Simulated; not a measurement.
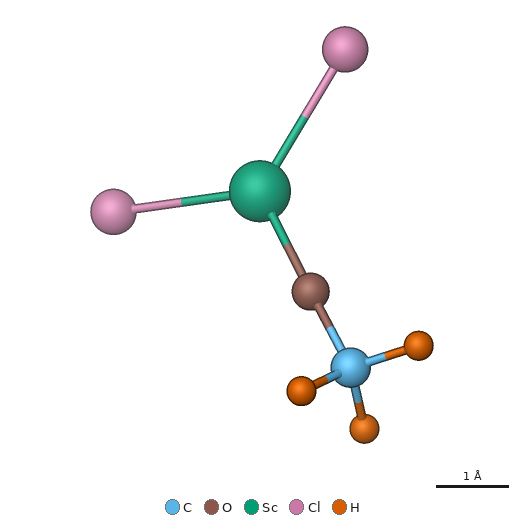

Starting geometry of the run.

Input:

```yaml
crystal:
  periodic: [false, false, false]
  atoms:
    - {symbol: C, position_ang: [-0.455376, -0.670621, 1.272948]}
    - {symbol: O, position_ang: [-0.030143, -0.042594, 0.105072]}
    - {symbol: Sc, position_ang: [0.514212, 0.757898, -1.434381]}
    - {symbol: Cl, position_ang: [-0.099184, -0.195300, -3.437967]}
    - {symbol: Cl, position_ang: [1.783424, 2.673293, -1.288142]}
    - {symbol: H, position_ang: [-1.102570, -0.002701, 1.849861]}
    - {symbol: H, position_ang: [0.403975, -0.938474, 1.895494]}
    - {symbol: H, position_ang: [-1.014350, -1.581512, 1.037125]}
basis:
  gaussian: {orbitals: "6-31G*"}
hamiltonian: {xc: {name: r2SCAN}, dispersion: d3bjatm}
md: {timestep: 1 fs, n_steps: 30, ensemble: nve, temperature: 1500, initial_velocities: maxwell_boltzmann, seed: 612}
```

Command:

```sh
dft run in.yaml --threads 4 --pin off --events-out ev --progress --plain --max-ram 10444MiB
```

Result (its end):

```
mean field -48877.72121760 eV, -1796.2231242373 hartree, gradient 1.7e-5 eV, S^2 0.000000; 1 other end points of the search recorded, 0 dependent functions left out
the calculation of the forces begins
reference -48877.72124395 eV, -1796.2231252058 hartree; 36, 36 occupied and 74, 74 virtual orbitals, 1311 factors
md step    30: t =    30.00 fs  T =  1202.7 K  F+E_penalty+E_count = -48877.77177212 eV  E_kin = 0.932761 eV  conserved = -48876.83901096 eV  (31 SCF iters, 3 dispersion substeps)
Total energy: -48877.77179847 eV, -1796.2249830503 hartree
Atom 0 at    -0.378392    -0.471224     1.482352 Å, force     0.037872     0.381654    -0.576381 eV/Å
Atom 1 at     0.009221    -0.017579     0.196130 Å, force    -0.036582    -0.105899    -0.260037 eV/Å
Atom 2 at     0.527966     0.686110    -1.410383 Å, force    -0.545987    -0.680125    -0.795133 eV/Å
Atom 3 at    -0.111861    -0.162080    -3.673478 Å, force     0.374154     0.478318     1.481344 eV/Å
Atom 4 at     1.729243     2.629871    -1.214884 Å, force     0.021498     0.012070    -0.003777 eV/Å
Atom 5 at    -1.201281     0.122304     1.848967 Å, force    -0.363965     0.679212     0.188968 eV/Å
Atom 6 at     0.457402    -0.378336     2.168953 Å, force     0.264310    -0.119426     0.209781 eV/Å
Atom 7 at    -0.773245    -1.479160     1.460017 Å, force     0.248700    -0.645802    -0.244765 eV/Å
Dipole moment:    -0.157860    -0.344527     0.986335 e Å
```

The calculation finished and met its thresholds.

Cost: a run of the calculation behind this (8 atoms in its input) took 95 s on 4 threads of Arm Neoverse V1. The host was shared, and the program was a development build.
